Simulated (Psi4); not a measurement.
## C2H4: single-point calculation (part 1 of 2)

The run: single-point calculation of C2H4. Method and program: DLPNO-CCSD(T)/6-311G*, RHF (Psi4 1.11).

The geometry comes from this level: GFN2-xTB.

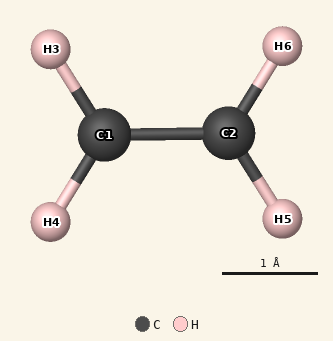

**Figure 1.** The structure (ball-and-stick view, seen on its broad side; atoms are numbered from 1 in the order of the input). Bond lengths as drawn: C–C 1.32 Å and C–H 1.08 Å.

The input (input.json)
```
{
  "schema_name": "qcschema_input",
  "schema_version": 1,
  "molecule": {
    "schema_name": "qcschema_molecule",
    "schema_version": 2,
    "symbols": ["C", "C", "H", "H", "H", "H"],
    "geometry": [-0.16417941, -1.2033587, -0.26875685, 0.16374477, 1.20322642, 0.26864347, 0.05892166, -2.66264301, 1.13459157, -0.67319603, -1.83275088, -2.13771488, -0.05527449, 2.66277529, -1.1350073, 0.6699835, 1.83275088, 2.1382629],
    "molecular_charge": 0,
    "molecular_multiplicity": 1,
    "fix_symmetry": "c1",
    "fix_com": true,
    "fix_orientation": true
  },
  "driver": "energy",
  "model": {
    "method": "dlpno-ccsd(t)",
    "basis": "6-311G*"
  },
  "keywords": {
    "reference": "rhf",
    "scf_type": "df",
    "freeze_core": true,
    "pno_convergence": "normal",
    "df_basis_scf": "cc-pvqz-jkfit",
    "diis": false,
    "cachelevel": 0,
    "maxiter": 60
  }
}
```

Run as:
```bash
psi4 --qcschema input.json -n 1 --memory 1600MB
```

Output
```
Psi4 1.11 release

   => Loading Basis Set <=

    Name: 6-311G*
    Role: ORBITAL
    Keyword: BASIS

         ---------------------------------------------------------
                                   SCF
                              RHF Reference
                        1 Threads,   1525 MiB Core
         ---------------------------------------------------------

  ==> Geometry <==

    Molecular point group: c1
    Full point group: C1

    Geometry (in Bohr), charge = 0, multiplicity = 1:

       Center              X                  Y                   Z               Mass
    ------------   -----------------  -----------------  -----------------  -----------------
         C           -0.164179410000    -1.203358700000    -0.268756850000    12.000000000000
         C            0.163744770000     1.203226420000     0.268643470000    12.000000000000
         H            0.058921660000    -2.662643010000     1.134591570000     1.007825032230
         H           -0.673196030000    -1.832750880000    -2.137714880000     1.007825032230
         H           -0.055274490000     2.662775290000    -1.135007300000     1.007825032230
         H            0.669983500000     1.832750880000     2.138262900000     1.007825032230

  Running in c1 symmetry.

  Rotational constants: A =      5.00649  B =      1.02224  C =      0.84891 [cm^-1]
  Rotational constants: A = 150090.71728  B =  30645.94857  C =  25449.59198 [MHz]
  Nuclear repulsion =   33.665849389837838

  Charge       = 0
  Multiplicity = 1
  Electrons    = 16
  Nalpha       = 8
  Nbeta        = 8

  ==> Algorithm <==

  SCF Algorithm Type is DF.
  DIIS disabled.
  MOM disabled.
  Fractional occupation disabled.
  Guess Type is SAD.
  Energy threshold   = 1.00e-08
  Density threshold  = 1.00e-08
  Integral threshold = 1.00e-12

  ==> Primary Basis <==

  Basis Set: 6-311G*
    Blend: 6-311G*
    Number of shells: 28
    Number of basis functions: 48
    Number of Cartesian functions: 50
    Spherical Harmonics?: true
    Max angular momentum: 2

   => Loading Basis Set <=

    Name: CC-PVQZ-JKFIT
    Role: JKFIT
    Keyword: DF_BASIS_SCF

  ==> Integral Setup <==

  DFHelper Memory: AOs need 0.009 GiB; user supplied 1.118 GiB.
  SCF_SUBTYPE=INCORE selected. In-core MEM_DF algorithm will be used.
  Using in-core AOs.

  ==> MemDFJK: Density-Fitted J/K Matrices <==

    J tasked:                   Yes
    K tasked:                   Yes
    wK tasked:                   No
    Memory [MiB]:              1144
    Algorithm:                 Core
    Schwarz Cutoff:           1E-12
    Mask sparsity (%):       0.0000
    Fitting Condition:        1E-10

   => Auxiliary Basis Set <=

  Basis Set: CC-PVQZ-JKFIT
    Blend: CC-PVQZ-JKFIT
    Number of shells: 108
    Number of basis functions: 416
    Number of Cartesian functions: 548
    Spherical Harmonics?: true
    Max angular momentum: 5

  Minimum eigenvalue in the overlap matrix is 4.5425510282E-03.
  Reciprocal condition number of the overlap matrix is 8.1775853900E-04.
    Using symmetric orthogonalization.

  ==> Pre-Iterations <==

  SCF Guess: Superposition of Atomic Densities via on-the-fly atomic UHF (no occupation information).

   -------------------------
    Irrep   Nso     Nmo
   -------------------------
     A         48      48
   -------------------------
    Total      48      48
   -------------------------

  ==> Iterations <==

                           Total Energy        Delta E     RMS |[F,P]|

   @DF-RHF iter SAD:   -77.35154242881113   -7.73515e+01   0.00000e+00
   @DF-RHF iter   1:   -77.98582390361018   -6.34281e-01   6.62456e-03 ADIIS
   @DF-RHF iter   2:   -78.03931770452185   -5.34938e-02   2.55899e-03 ADIIS
   @DF-RHF iter   3:   -78.04627930366591   -6.96160e-03   9.74310e-04 ADIIS
   @DF-RHF iter   4:   -78.04727802013693   -9.98716e-04   3.89160e-04 ADIIS
   @DF-RHF iter   5:   -78.04743257389792   -1.54554e-04   1.22217e-04 ADIIS
   @DF-RHF iter   6:   -78.04744525390142   -1.26800e-05   6.88960e-05
   @DF-RHF iter   7:   -78.04745181929515   -6.56539e-06   2.41846e-05
   @DF-RHF iter   8:   -78.04745265834858   -8.39053e-07   9.67936e-06
   @DF-RHF iter   9:   -78.04745277104486   -1.12696e-07   3.53157e-06
   @DF-RHF iter  10:   -78.04745278673509   -1.56902e-08   1.43118e-06
   @DF-RHF iter  11:   -78.04745278897813   -2.24304e-09   5.34735e-07
   @DF-RHF iter  12:   -78.04745278930551   -3.27375e-10   2.16708e-07
   @DF-RHF iter  13:   -78.04745278935383   -4.83169e-11   8.22618e-08
   @DF-RHF iter  14:   -78.04745278936110   -7.27596e-12   3.32326e-08
   @DF-RHF iter  15:   -78.04745278936221   -1.10845e-12   1.27527e-08
   @DF-RHF iter  16:   -78.04745278936232   -1.13687e-13   5.13386e-09
  Energy and wave function converged.

  ==> Post-Iterations <==

    Orbital Energies [Eh]
    ---------------------

    Doubly Occupied:

       1A    -11.225514     2A    -11.223651     3A     -1.037786
       4A     -0.792961     5A     -0.644500     6A     -0.592353
       7A     -0.504821     8A     -0.378630

    Virtual:

       9A      0.167648    10A      0.171748    11A      0.198115
      12A      0.200087    13A      0.263606    14A      0.453959
      15A      0.457415    16A      0.478278    17A      0.564361
      18A      0.586635    19A      0.606414    20A      0.722853
      21A      0.782442    22A      0.860388    23A      0.905522
      24A      0.919637    25A      0.929632    26A      1.081081
      27A      1.394884    28A      1.458089    29A      1.644639
      30A      1.655737    31A      1.739331    32A      1.921209
      33A      1.955041    34A      2.182966    35A      2.275353
      36A      2.511698    37A      2.525606    38A      2.724450
      39A      2.740206    40A      2.995753    41A      3.087531
      42A      3.228592    43A      3.555446    44A      3.637924
      45A      3.712174    46A      4.050112    47A     24.420361
      48A     25.429417

    Final Occupation by Irrep:
              A
    DOCC [     8 ]
    NA   [     8 ]
    NB   [     8 ]

  @DF-RHF Final Energy:   -78.04745278936232

   => Energetics <=

    Nuclear Repulsion Energy =             33.6658493898378381
    One-Electron Energy =                -170.6261738900138312
    Two-Electron Energy =                  58.9128717108136684
    Total Energy =                        -78.0474527893623247

Computation Completed

Properties will be evaluated at   0.000000,   0.000000,   0.000000 [a0]

Properties computed using the SCF density matrix

 Multipole Moments:

 ------------------------------------------------------------------------------------
     Multipole            Electronic (a.u.)      Nuclear  (a.u.)        Total (a.u.)
 ------------------------------------------------------------------------------------

 L = 1.  Multiply by 2.5417464519 to convert [e a0] to [Debye]
 Dipole X            :          0.0023608           -0.0021732            0.0001876
 Dipole Y            :          0.0006899           -0.0006614            0.0000285
 Dipole Z            :          0.0005240           -0.0005480           -0.0000240
 Magnitude           :                                                    0.0001912

 ------------------------------------------------------------------------------------

	total time  =          1 seconds =       0.02 minutes

  //>>>>>>>>>>>>>>>>>>>>>>>>>>>>>>>>>>>//
  //           DLPNO-CCSD(T)           //
  //<<<<<<<<<<<<<<<<<<<<<<<<<<<<<<<<<<<//

   => Loading Basis Set <=

    Name: (6-311G* AUX)
    Role: RIFIT
    Keyword: DF_BASIS_CC

   --------------------------------------------
                    DLPNO-CCSD
   --------------------------------------------

  DLPNO convergence set to NORMAL.

  Detailed DLPNO thresholds and cutoffs:
    T_CUT_PNO        = 3.3300e-07
    T_DIAG_SCALE     = 3.0000e-02
    T_CORE_SCALE     = 1.0000e-02
    T_CUT_TRACE      = 9.9000e-01
    T_CUT_ENERGY     = 9.9000e-01
    T_CUT_PAIRS      = 1.0000e-04
    T_CUT_PAIRS_MP2  = 1.0000e-06
    T_CUT_PRE        = 1.0000e-06
    T_CUT_DO_PRE     = 3.0000e-02
    T_CUT_MKN        = 1.0000e-03
    T_CUT_PNO_MP2    = 3.3300e-09
    T_CUT_TRACE_MP2  = 9.9900e-01
    T_CUT_ENERGY_MP2 = 9.9700e-01
    T_CUT_DO         = 1.0000e-02
    T_CUT_DO_IJ      = 1.0000e-05
    T_CUT_DO_UV      = 1.0000e-05
    T_CUT_CLMO       = 1.0000e-04
    T_CUT_CPAO       = 1.0000e-04
    S_CUT            = 1.0000e-08
    F_CUT            = 1.0000e-05
    INTS_TOL (AO)    = 1.0000e-10
    MIN_PNOS         =      5

  ==> Basis Set Information <==

   ----------------------------------------------
      NBF   NFRZC   NACT   NDOCC   NVIR   NAUX
   ----------------------------------------------
       48      2      6       8      40    282
   ----------------------------------------------

  ==> Boys Localizer <==

    Convergence =   1.000E-12
    Maxiter     =        1000

    Iteration                   Metric       Residual
    @Boys    0   9.8458859983439935E-07              -
    @Boys    1   1.0631182737648693E+01   1.079759E+07
    @Boys    2   2.1649853319324372E+01   1.036448E+00
    @Boys    3   2.1993786683857422E+01   1.588618E-02
    @Boys    4   2.1998022561793924E+01   1.925943E-04
    @Boys    5   2.1998090914804344E+01   3.107234E-06
    @Boys    6   2.1998092112651193E+01   5.445231E-08
    @Boys    7   2.1998092128712422E+01   7.301192E-10
    @Boys    8   2.1998092129081861E+01   1.679417E-11
    @Boys    9   2.1998092129086558E+01   2.135043E-13

    Boys Localizer converged.

  ==> Crude Prescreening (Determines Semicanonical-MP2 Pairs) <==

    T_CUT_MKN set to 1.000e-01
    T_CUT_DO  set to 2.000e-02

  ==> Forming Local MO Domains <==

    Auxiliary BFs per Local MO:
      Average =  128 AUX BFs (2 atoms)
      Min     =  111 AUX BFs (2 atoms)
      Max     =  162 AUX BFs (2 atoms)

    Projected AOs per Local MO:
      Average =   46 PAOs (5 atoms)
      Min     =   45 PAOs (5 atoms)
      Max     =   48 PAOs (6 atoms)

    Local MOs per Local MO:
      Average =    6 LMOs
      Min     =    6 LMOs
      Max     =    6 LMOs

    Screened 0 of 36 LMO pairs (0.00 %)
             0 pairs met overlap criteria
             6 pairs met energy criteria

    Screened LMO pair energy =  0.000000000000

  ==> Merging LMO Domains into LMO Pair Domains <==

    Auxiliary BFs per Local MO pair:
      Average =  180 AUX BFs (3 atoms)
      Min     =  111 AUX BFs (2 atoms)
      Max     =  222 AUX BFs (4 atoms)

    Local MOs per Local MO pair:
      Average =    6 LMOs
      Min     =    6 LMOs
      Max     =    6 LMOs

    Projected AOs per Local MO pair:
      Average =   47 PAOs (5 atoms)
      Min     =   45 PAOs (5 atoms)
      Max     =   48 PAOs (6 atoms)

  ==> Transforming 3-Index Integrals to LMO/PAO basis <==

  ==> Initial semi-canonical MP2 prescreening of pairs <==

  ==> Semi-Canonical MP2 Pair Prescreening <==

    Eliminated Pairs (SC-LMP2)         = 0
    Surviving Pairs                    = 36
    Surviving Pairs / Non-dipole Pairs = (100.00 %)
    Eliminated Pair dE                 = 0.000000000000

  ==> Refined Prescreening (Determines Strong and Weak Pairs) <==

    T_CUT_MKN reset to 1.000e-03
    T_CUT_DO  reset to 1.000e-02

  ==> Forming Local MO Domains <==

    Auxiliary BFs per Local MO:
      Average =  262 AUX BFs (5 atoms)
      Min     =  252 AUX BFs (5 atoms)
      Max     =  282 AUX BFs (6 atoms)

    Projected AOs per Local MO:
      Average =   48 PAOs (6 atoms)
      Min     =   48 PAOs (6 atoms)
      Max     =   48 PAOs (6 atoms)

    Local MOs per Local MO:
      Average =    6 LMOs
      Min     =    6 LMOs
      Max     =    6 LMOs

  ==> Merging LMO Domains into LMO Pair Domains <==

    Auxiliary BFs per Local MO pair:
      Average =  278 AUX BFs (5 atoms)
      Min     =  252 AUX BFs (5 atoms)
      Max     =  282 AUX BFs (6 atoms)

    Local MOs per Local MO pair:
      Average =    6 LMOs
      Min     =    6 LMOs
      Max     =    6 LMOs

    Projected AOs per Local MO pair:
      Average =   48 PAOs (6 atoms)
      Min     =   48 PAOs (6 atoms)
      Max     =   48 PAOs (6 atoms)
```

Cost: the Psi4 run behind this (6 atoms in its input) took 6.9 s (wall time) on one thread of Intel Xeon 6975P-C (Granite Rapids). The host was shared with other jobs.
